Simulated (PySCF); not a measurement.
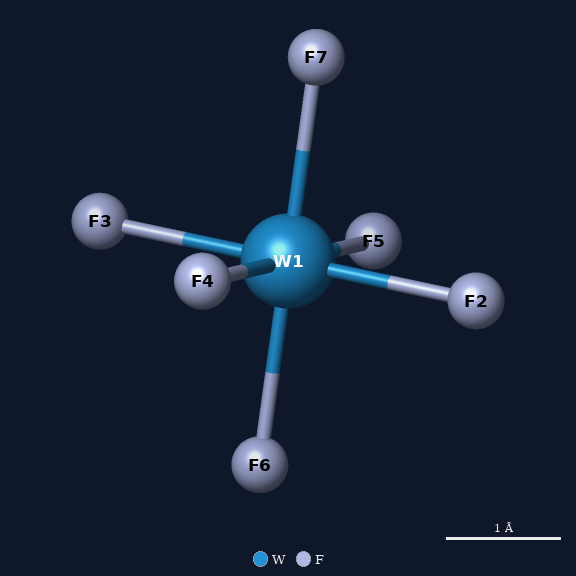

Numbered structure. Charge 0, singlet. The computed structure is the end point of a PBE0-D3(BJ)/def2-SVP optimisation. No frequency run is at hand to confirm it as a minimum.

Which atoms are bonded, and how long are the bonds?

```tsv
bond	length (Å)
W1–F2	1.839
W1–F3	1.839
W1–F4	1.839
W1–F5	1.839
W1–F6	1.839
W1–F7	1.839
```

The PBE0-D3(BJ)/def2-SVP geometry optimisation behind this (7 atoms in its input) took 19 s of wall time on one thread (processor not recorded).
